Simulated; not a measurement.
## Molecular dynamics, with input and output: BHSClF (part 1 of 5)

System: BHSClF.
Method: RKS B3LYP-D4/cc-pVDZ.

It belongs to a series of runs on one base structure; here: dynamics from the last frame of an earlier run. Figures and captions count atoms from 1; the log counts them from 0 in places.

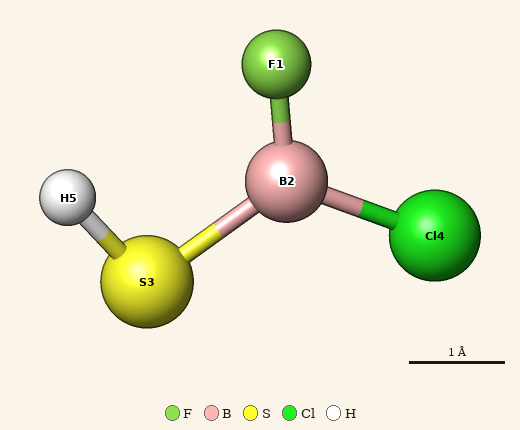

Fig. 1: The input geometry (ball-and-stick view, seen at a tilt; atoms are numbered from 1 in the order of the input).

Input file:
```yaml
crystal:
  periodic: [false, false, false]
  atoms:
    - { symbol: F, position_ang: [-0.522704, -1.172203, 0.705466] }
    - { symbol: B, position_ang: [-0.460566, -0.119582, -0.060445] }
    - { symbol: S, position_ang: [1.075251, 0.850158, -0.221819] }
    - { symbol: Cl, position_ang: [-1.797359, 0.218233, -1.179886] }
    - { symbol: H, position_ang: [1.689806, 0.201352, 0.819549] }
basis:
  gaussian: { orbitals: cc-pVDZ }
hamiltonian:
  xc: b3lyp
  dispersion: d4
md:
  timestep: 0.5
  n_steps: 150
  ensemble: nve
  temperature: 300.0
  initial_velocities: maxwell_boltzmann
  seed: 134407
scf:
  lower_state_search: "off"
```

Run as:
```bash
dft run input.yaml --threads 1 --pin off --max-ram 2048MiB --backend cpu --events-out ev --progress --plain --runs-dir out
```

Output:
```
Engine: dft, x86_64-unknown-linux-gnu
Functional definition: B3LYP
  parameter a0 = 0.2
  parameter ax = 0.72
  parameter ac = 0.81
  exchange = (1 - a0 - ax)*slater_x + ax*b88_x + a0*exact_x
  correlation = (1 - ac)*vwn_rpa_c + ac*lyp_c
these checks for a lower state are left out or cut short: stability, starts, cluster_reference, orbital_swaps, neighbouring_geometries, increment
754 factors; integrals over basis functions are off by at most 3.1e-4 eV
mean field evaluation 1: about -26770.9769 eV, gradient 2.6e1 eV
mean field evaluation 2: about -26770.0624 eV, gradient 3.7e1 eV
mean field evaluation 4: about -26772.0943 eV, gradient 5.1e-1 eV
mean field evaluation 8: about -26772.1322 eV, gradient 4.4e-2 eV
mean field evaluation 16: about -26772.1322 eV, gradient 3.8e-6 eV
mean field -26772.13223765 eV, -983.8577129306 hartree, gradient 3.8e-6 eV, S^2 0.000000; 0 other end points of the search recorded, 0 dependent functions left out
the calculation of the forces begins
reference -26772.13244016 eV, -983.8577203726 hartree; 24, 24 occupied and 45, 45 virtual orbitals, 754 factors
md step     0: t =     0.00 fs  T =   300.0 K  F+E_penalty+E_count = -26772.32362817 eV  E_kin = 0.116334 eV  conserved = -26772.20729417 eV  (14 SCF iters)
these checks for a lower state are left out or cut short: stability, starts, cluster_reference, orbital_swaps, neighbouring_geometries, increment
754 factors; integrals over basis functions are off by at most 3.1e-4 eV
mean field -26772.12880693 eV, -983.8575868542 hartree, gradient 2.9e-6 eV, S^2 0.000000; 0 other end points of the search recorded, 0 dependent functions left out
the calculation of the forces begins
reference -26772.12900950 eV, -983.8575942983 hartree; 24, 24 occupied and 45, 45 virtual orbitals, 754 factors
md step     1: t =     0.50 fs  T =   291.2 K  F+E_penalty+E_count = -26772.32023940 eV  E_kin = 0.112920 eV  conserved = -26772.20731962 eV  (21 SCF iters, 3 dispersion substeps)
[... from here on the SCF iterations and repeated set-up lines of each step are left out, up to the last step ...]
md step     2: t =     1.00 fs  T =   272.9 K  F+E_penalty+E_count = -26772.31309771 eV  E_kin = 0.105808 eV  conserved = -26772.20729013 eV  (21 SCF iters, 3 dispersion substeps)
md step     3: t =     1.50 fs  T =   246.4 K  F+E_penalty+E_count = -26772.30275201 eV  E_kin = 0.095551 eV  conserved = -26772.20720069 eV  (21 SCF iters, 3 dispersion substeps)
md step     4: t =     2.00 fs  T =   215.6 K  F+E_penalty+E_count = -26772.29067895 eV  E_kin = 0.083613 eV  conserved = -26772.20706590 eV  (21 SCF iters, 3 dispersion substeps)
md step     5: t =     2.50 fs  T =   186.0 K  F+E_penalty+E_count = -26772.27904017 eV  E_kin = 0.072120 eV  conserved = -26772.20692040 eV  (14 SCF iters, 3 dispersion substeps)
md step     6: t =     3.00 fs  T =   163.3 K  F+E_penalty+E_count = -26772.27013393 eV  E_kin = 0.063324 eV  conserved = -26772.20681029 eV  (13 SCF iters, 3 dispersion substeps)
md step     7: t =     3.50 fs  T =   151.9 K  F+E_penalty+E_count = -26772.26568524 eV  E_kin = 0.058910 eV  conserved = -26772.20677491 eV  (13 SCF iters, 3 dispersion substeps)
md step     8: t =     4.00 fs  T =   153.2 K  F+E_penalty+E_count = -26772.26624926 eV  E_kin = 0.059421 eV  conserved = -26772.20682777 eV  (14 SCF iters, 3 dispersion substeps)
md step     9: t =     4.50 fs  T =   165.2 K  F+E_penalty+E_count = -26772.27100341 eV  E_kin = 0.064053 eV  conserved = -26772.20695045 eV  (14 SCF iters, 3 dispersion substeps)
md step    10: t =     5.00 fs  T =   182.9 K  F+E_penalty+E_count = -26772.27802977 eV  E_kin = 0.070929 eV  conserved = -26772.20710034 eV  (14 SCF iters, 3 dispersion substeps)
md step    11: t =     5.50 fs  T =   200.5 K  F+E_penalty+E_count = -26772.28496151 eV  E_kin = 0.077731 eV  conserved = -26772.20723063 eV  (21 SCF iters, 3 dispersion substeps)
md step    12: t =     6.00 fs  T =   212.5 K  F+E_penalty+E_count = -26772.28970595 eV  E_kin = 0.082398 eV  conserved = -26772.20730772 eV  (21 SCF iters, 3 dispersion substeps)
md step    13: t =     6.50 fs  T =   215.7 K  F+E_penalty+E_count = -26772.29097658 eV  E_kin = 0.083657 eV  conserved = -26772.20731947 eV  (21 SCF iters, 3 dispersion substeps)
md step    14: t =     7.00 fs  T =   209.5 K  F+E_penalty+E_count = -26772.28850164 eV  E_kin = 0.081229 eV  conserved = -26772.20727307 eV  (21 SCF iters, 3 dispersion substeps)
md step    15: t =     7.50 fs  T =   195.3 K  F+E_penalty+E_count = -26772.28293157 eV  E_kin = 0.075744 eV  conserved = -26772.20718757 eV  (21 SCF iters, 3 dispersion substeps)
md step    16: t =     8.00 fs  T =   176.6 K  F+E_penalty+E_count = -26772.27555504 eV  E_kin = 0.068470 eV  conserved = -26772.20708536 eV  (21 SCF iters, 3 dispersion substeps)
md step    17: t =     8.50 fs  T =   157.2 K  F+E_penalty+E_count = -26772.26794855 eV  E_kin = 0.060962 eV  conserved = -26772.20698701 eV  (21 SCF iters, 3 dispersion substeps)
md step    18: t =     9.00 fs  T =   141.2 K  F+E_penalty+E_count = -26772.26164779 eV  E_kin = 0.054739 eV  conserved = -26772.20690862 eV  (14 SCF iters, 3 dispersion substeps)
md step    19: t =     9.50 fs  T =   131.6 K  F+E_penalty+E_count = -26772.25788667 eV  E_kin = 0.051026 eV  conserved = -26772.20686083 eV  (14 SCF iters, 3 dispersion substeps)
md step    20: t =    10.00 fs  T =   130.4 K  F+E_penalty+E_count = -26772.25741904 eV  E_kin = 0.050570 eV  conserved = -26772.20684948 eV  (14 SCF iters, 3 dispersion substeps)
md step    21: t =    10.50 fs  T =   138.1 K  F+E_penalty+E_count = -26772.26042042 eV  E_kin = 0.053544 eV  conserved = -26772.20687594 eV  (14 SCF iters, 3 dispersion substeps)
md step    22: t =    11.00 fs  T =   153.5 K  F+E_penalty+E_count = -26772.26646675 eV  E_kin = 0.059530 eV  conserved = -26772.20693696 eV  (14 SCF iters, 3 dispersion substeps)
md step    23: t =    11.50 fs  T =   174.2 K  F+E_penalty+E_count = -26772.27459206 eV  E_kin = 0.067568 eV  conserved = -26772.20702401 eV  (14 SCF iters, 3 dispersion substeps)
md step    24: t =    12.00 fs  T =   196.8 K  F+E_penalty+E_count = -26772.28343274 eV  E_kin = 0.076310 eV  conserved = -26772.20712272 eV  (21 SCF iters, 3 dispersion substeps)
md step    25: t =    12.50 fs  T =   217.3 K  F+E_penalty+E_count = -26772.29146406 eV  E_kin = 0.084251 eV  conserved = -26772.20721295 eV  (21 SCF iters, 3 dispersion substeps)
md step    26: t =    13.00 fs  T =   232.2 K  F+E_penalty+E_count = -26772.29732128 eV  E_kin = 0.090050 eV  conserved = -26772.20727176 eV  (21 SCF iters, 3 dispersion substeps)
md step    27: t =    13.50 fs  T =   239.5 K  F+E_penalty+E_count = -26772.30016074 eV  E_kin = 0.092883 eV  conserved = -26772.20727811 eV  (21 SCF iters, 3 dispersion substeps)
md step    28: t =    14.00 fs  T =   239.2 K  F+E_penalty+E_count = -26772.29997488 eV  E_kin = 0.092753 eV  conserved = -26772.20722180 eV  (21 SCF iters, 3 dispersion substeps)
md step    29: t =    14.50 fs  T =   233.7 K  F+E_penalty+E_count = -26772.29772993 eV  E_kin = 0.090618 eV  conserved = -26772.20711188 eV  (21 SCF iters, 3 dispersion substeps)
md step    30: t =    15.00 fs  T =   227.5 K  F+E_penalty+E_count = -26772.29520342 eV  E_kin = 0.088224 eV  conserved = -26772.20697975 eV  (21 SCF iters, 3 dispersion substeps)
md step    31: t =    15.50 fs  T =   225.9 K  F+E_penalty+E_count = -26772.29448399 eV  E_kin = 0.087612 eV  conserved = -26772.20687210 eV  (14 SCF iters, 3 dispersion substeps)
md step    32: t =    16.00 fs  T =   233.2 K  F+E_penalty+E_count = -26772.29725386 eV  E_kin = 0.090422 eV  conserved = -26772.20683199 eV  (14 SCF iters, 3 dispersion substeps)
md step    33: t =    16.50 fs  T =   250.8 K  F+E_penalty+E_count = -26772.30413110 eV  E_kin = 0.097252 eV  conserved = -26772.20687924 eV  (21 SCF iters, 3 dispersion substeps)
md step    34: t =    17.00 fs  T =   276.9 K  F+E_penalty+E_count = -26772.31437187 eV  E_kin = 0.107372 eV  conserved = -26772.20699984 eV  (21 SCF iters, 3 dispersion substeps)
md step    35: t =    17.50 fs  T =   306.7 K  F+E_penalty+E_count = -26772.32608394 eV  E_kin = 0.118931 eV  conserved = -26772.20715262 eV  (21 SCF iters, 3 dispersion substeps)
md step    36: t =    18.00 fs  T =   334.1 K  F+E_penalty+E_count = -26772.33685114 eV  E_kin = 0.129562 eV  conserved = -26772.20728889 eV  (21 SCF iters, 3 dispersion substeps)
md step    37: t =    18.50 fs  T =   353.6 K  F+E_penalty+E_count = -26772.34448187 eV  E_kin = 0.137110 eV  conserved = -26772.20737231 eV  (21 SCF iters, 3 dispersion substeps)
md step    38: t =    19.00 fs  T =   361.5 K  F+E_penalty+E_count = -26772.34758528 eV  E_kin = 0.140197 eV  conserved = -26772.20738825 eV  (21 SCF iters, 3 dispersion substeps)
md step    39: t =    19.50 fs  T =   357.1 K  F+E_penalty+E_count = -26772.34581754 eV  E_kin = 0.138475 eV  conserved = -26772.20734301 eV  (21 SCF iters, 3 dispersion substeps)
md step    40: t =    20.00 fs  T =   341.8 K  F+E_penalty+E_count = -26772.33980456 eV  E_kin = 0.132548 eV  conserved = -26772.20725610 eV  (21 SCF iters, 3 dispersion substeps)
md step    41: t =    20.50 fs  T =   319.0 K  F+E_penalty+E_count = -26772.33085352 eV  E_kin = 0.123703 eV  conserved = -26772.20715074 eV  (21 SCF iters, 3 dispersion substeps)
md step    42: t =    21.00 fs  T =   292.8 K  F+E_penalty+E_count = -26772.32058879 eV  E_kin = 0.113540 eV  conserved = -26772.20704852 eV  (21 SCF iters, 3 dispersion substeps)
md step    43: t =    21.50 fs  T =   267.3 K  F+E_penalty+E_count = -26772.31060875 eV  E_kin = 0.103643 eV  conserved = -26772.20696592 eV  (21 SCF iters, 3 dispersion substeps)
md step    44: t =    22.00 fs  T =   245.8 K  F+E_penalty+E_count = -26772.30221711 eV  E_kin = 0.095303 eV  conserved = -26772.20691367 eV  (21 SCF iters, 3 dispersion substeps)
md step    45: t =    22.50 fs  T =   230.4 K  F+E_penalty+E_count = -26772.29624324 eV  E_kin = 0.089346 eV  conserved = -26772.20689719 eV  (21 SCF iters, 3 dispersion substeps)
md step    46: t =    23.00 fs  T =   221.9 K  F+E_penalty+E_count = -26772.29294841 eV  E_kin = 0.086031 eV  conserved = -26772.20691733 eV  (21 SCF iters, 3 dispersion substeps)
md step    47: t =    23.50 fs  T =   219.3 K  F+E_penalty+E_count = -26772.29201090 eV  E_kin = 0.085040 eV  conserved = -26772.20697052 eV  (21 SCF iters, 3 dispersion substeps)
md step    48: t =    24.00 fs  T =   220.6 K  F+E_penalty+E_count = -26772.29258819 eV  E_kin = 0.085540 eV  conserved = -26772.20704813 eV  (21 SCF iters, 3 dispersion substeps)
md step    49: t =    24.50 fs  T =   222.6 K  F+E_penalty+E_count = -26772.29346173 eV  E_kin = 0.086326 eV  conserved = -26772.20713613 eV  (21 SCF iters, 3 dispersion substeps)
md step    50: t =    25.00 fs  T =   221.9 K  F+E_penalty+E_count = -26772.29326851 eV  E_kin = 0.086053 eV  conserved = -26772.20721520 eV  (21 SCF iters, 3 dispersion substeps)
md step    51: t =    25.50 fs  T =   215.5 K  F+E_penalty+E_count = -26772.29081204 eV  E_kin = 0.083549 eV  conserved = -26772.20726283 eV  (21 SCF iters, 3 dispersion substeps)
md step    52: t =    26.00 fs  T =   201.5 K  F+E_penalty+E_count = -26772.28541463 eV  E_kin = 0.078156 eV  conserved = -26772.20725849 eV  (21 SCF iters, 3 dispersion substeps)
md step    53: t =    26.50 fs  T =   180.6 K  F+E_penalty+E_count = -26772.27722819 eV  E_kin = 0.070037 eV  conserved = -26772.20719150 eV  (21 SCF iters, 3 dispersion substeps)
md step    54: t =    27.00 fs  T =   155.5 K  F+E_penalty+E_count = -26772.26738053 eV  E_kin = 0.060311 eV  conserved = -26772.20706978 eV  (21 SCF iters, 3 dispersion substeps)
md step    55: t =    27.50 fs  T =   131.3 K  F+E_penalty+E_count = -26772.25783272 eV  E_kin = 0.050909 eV  conserved = -26772.20692333 eV  (14 SCF iters, 3 dispersion substeps)
md step    56: t =    28.00 fs  T =   113.7 K  F+E_penalty+E_count = -26772.25090071 eV  E_kin = 0.044103 eV  conserved = -26772.20679816 eV  (14 SCF iters, 3 dispersion substeps)
md step    57: t =    28.50 fs  T =   107.8 K  F+E_penalty+E_count = -26772.24854429 eV  E_kin = 0.041805 eV  conserved = -26772.20673910 eV  (13 SCF iters, 3 dispersion substeps)
md step    58: t =    29.00 fs  T =   115.8 K  F+E_penalty+E_count = -26772.25168292 eV  E_kin = 0.044913 eV  conserved = -26772.20676958 eV  (13 SCF iters, 3 dispersion substeps)
md step    59: t =    29.50 fs  T =   136.6 K  F+E_penalty+E_count = -26772.25984066 eV  E_kin = 0.052961 eV  conserved = -26772.20687993 eV  (14 SCF iters, 3 dispersion substeps)
md step    60: t =    30.00 fs  T =   165.7 K  F+E_penalty+E_count = -26772.27129198 eV  E_kin = 0.064260 eV  conserved = -26772.20703223 eV  (13 SCF iters, 3 dispersion substeps)
md step    61: t =    30.50 fs  T =   197.2 K  F+E_penalty+E_count = -26772.28363687 eV  E_kin = 0.076458 eV  conserved = -26772.20717841 eV  (21 SCF iters, 3 dispersion substeps)
md step    62: t =    31.00 fs  T =   225.0 K  F+E_penalty+E_count = -26772.29453881 eV  E_kin = 0.087259 eV  conserved = -26772.20727995 eV  (21 SCF iters, 3 dispersion substeps)
md step    63: t =    31.50 fs  T =   245.0 K  F+E_penalty+E_count = -26772.30232922 eV  E_kin = 0.095010 eV  conserved = -26772.20731913 eV  (21 SCF iters, 3 dispersion substeps)
md step    64: t =    32.00 fs  T =   255.3 K  F+E_penalty+E_count = -26772.30630224 eV  E_kin = 0.099003 eV  conserved = -26772.20729897 eV  (21 SCF iters, 3 dispersion substeps)
md step    65: t =    32.50 fs  T =   256.5 K  F+E_penalty+E_count = -26772.30668903 eV  E_kin = 0.099453 eV  conserved = -26772.20723617 eV  (21 SCF iters, 3 dispersion substeps)
md step    66: t =    33.00 fs  T =   250.8 K  F+E_penalty+E_count = -26772.30441211 eV  E_kin = 0.097259 eV  conserved = -26772.20715271 eV  (21 SCF iters, 3 dispersion substeps)
md step    67: t =    33.50 fs  T =   241.6 K  F+E_penalty+E_count = -26772.30074826 eV  E_kin = 0.093679 eV  conserved = -26772.20706900 eV  (21 SCF iters, 3 dispersion substeps)
md step    68: t =    34.00 fs  T =   232.1 K  F+E_penalty+E_count = -26772.29700276 eV  E_kin = 0.090002 eV  conserved = -26772.20700106 eV  (21 SCF iters, 3 dispersion substeps)
md step    69: t =    34.50 fs  T =   225.1 K  F+E_penalty+E_count = -26772.29424873 eV  E_kin = 0.087289 eV  conserved = -26772.20695939 eV  (21 SCF iters, 3 dispersion substeps)
md step    70: t =    35.00 fs  T =   222.3 K  F+E_penalty+E_count = -26772.29315058 eV  E_kin = 0.086201 eV  conserved = -26772.20694938 eV  (21 SCF iters, 3 dispersion substeps)
md step    71: t =    35.50 fs  T =   224.1 K  F+E_penalty+E_count = -26772.29387011 eV  E_kin = 0.086898 eV  conserved = -26772.20697238 eV  (21 SCF iters, 3 dispersion substeps)
md step    72: t =    36.00 fs  T =   229.6 K  F+E_penalty+E_count = -26772.29604687 eV  E_kin = 0.089022 eV  conserved = -26772.20702502 eV  (21 SCF iters, 3 dispersion substeps)
md step    73: t =    36.50 fs  T =   236.6 K  F+E_penalty+E_count = -26772.29885356 eV  E_kin = 0.091754 eV  conserved = -26772.20709944 eV  (21 SCF iters, 3 dispersion substeps)
md step    74: t =    37.00 fs  T =   242.3 K  F+E_penalty+E_count = -26772.30112821 eV  E_kin = 0.093945 eV  conserved = -26772.20718278 eV  (21 SCF iters, 3 dispersion substeps)
md step    75: t =    37.50 fs  T =   243.3 K  F+E_penalty+E_count = -26772.30158798 eV  E_kin = 0.094331 eV  conserved = -26772.20725672 eV  (21 SCF iters, 3 dispersion substeps)
md step    76: t =    38.00 fs  T =   236.8 K  F+E_penalty+E_count = -26772.29912052 eV  E_kin = 0.091820 eV  conserved = -26772.20730019 eV  (21 SCF iters, 3 dispersion substeps)
md step    77: t =    38.50 fs  T =   221.3 K  F+E_penalty+E_count = -26772.29311659 eV  E_kin = 0.085823 eV  conserved = -26772.20729328 eV  (21 SCF iters, 3 dispersion substeps)
md step    78: t =    39.00 fs  T =   197.4 K  F+E_penalty+E_count = -26772.28377157 eV  E_kin = 0.076547 eV  conserved = -26772.20722486 eV  (21 SCF iters, 3 dispersion substeps)
md step    79: t =    39.50 fs  T =   168.0 K  F+E_penalty+E_count = -26772.27224025 eV  E_kin = 0.065139 eV  conserved = -26772.20710089 eV  (21 SCF iters, 3 dispersion substeps)
md step    80: t =    40.00 fs  T =   138.2 K  F+E_penalty+E_count = -26772.26052465 eV  E_kin = 0.053576 eV  conserved = -26772.20694856 eV  (14 SCF iters, 3 dispersion substeps)
md step    81: t =    40.50 fs  T =   114.1 K  F+E_penalty+E_count = -26772.25103942 eV  E_kin = 0.044228 eV  conserved = -26772.20681129 eV  (14 SCF iters, 3 dispersion substeps)
md step    82: t =    41.00 fs  T =   101.1 K  F+E_penalty+E_count = -26772.24593729 eV  E_kin = 0.039203 eV  conserved = -26772.20673383 eV  (13 SCF iters, 3 dispersion substeps)
md step    83: t =    41.50 fs  T =   102.3 K  F+E_penalty+E_count = -26772.24642728 eV  E_kin = 0.039685 eV  conserved = -26772.20674238 eV  (13 SCF iters, 3 dispersion substeps)
md step    84: t =    42.00 fs  T =   117.5 K  F+E_penalty+E_count = -26772.25237876 eV  E_kin = 0.045547 eV  conserved = -26772.20683195 eV  (13 SCF iters, 3 dispersion substeps)
md step    85: t =    42.50 fs  T =   142.9 K  F+E_penalty+E_count = -26772.26239664 eV  E_kin = 0.055428 eV  conserved = -26772.20696911 eV  (14 SCF iters, 3 dispersion substeps)
md step    86: t =    43.00 fs  T =   173.3 K  F+E_penalty+E_count = -26772.27432847 eV  E_kin = 0.067220 eV  conserved = -26772.20710809 eV  (14 SCF iters, 3 dispersion substeps)
md step    87: t =    43.50 fs  T =   203.1 K  F+E_penalty+E_count = -26772.28596515 eV  E_kin = 0.078755 eV  conserved = -26772.20721004 eV  (21 SCF iters, 3 dispersion substeps)
md step    88: t =    44.00 fs  T =   227.9 K  F+E_penalty+E_count = -26772.29564646 eV  E_kin = 0.088391 eV  conserved = -26772.20725549 eV  (21 SCF iters, 3 dispersion substeps)
md step    89: t =    44.50 fs  T =   245.9 K  F+E_penalty+E_count = -26772.30258209 eV  E_kin = 0.095337 eV  conserved = -26772.20724508 eV  (21 SCF iters, 3 dispersion substeps)
md step    90: t =    45.00 fs  T =   257.0 K  F+E_penalty+E_count = -26772.30686008 eV  E_kin = 0.099666 eV  conserved = -26772.20719387 eV  (21 SCF iters, 3 dispersion substeps)
md step    91: t =    45.50 fs  T =   263.3 K  F+E_penalty+E_count = -26772.30922812 eV  E_kin = 0.102105 eV  conserved = -26772.20712266 eV  (21 SCF iters, 3 dispersion substeps)
md step    92: t =    46.00 fs  T =   267.5 K  F+E_penalty+E_count = -26772.31077381 eV  E_kin = 0.103722 eV  conserved = -26772.20705139 eV  (21 SCF iters, 3 dispersion substeps)
md step    93: t =    46.50 fs  T =   272.4 K  F+E_penalty+E_count = -26772.31260801 eV  E_kin = 0.105612 eV  conserved = -26772.20699584 eV  (21 SCF iters, 3 dispersion substeps)
```

The B3LYP-D4/cc-pVDZ dynamics run behind this (5 atoms in its input) took 6.5 min of wall time on one thread of Intel Xeon Platinum 8375C (Ice Lake). The host was shared, and the program was a development build.
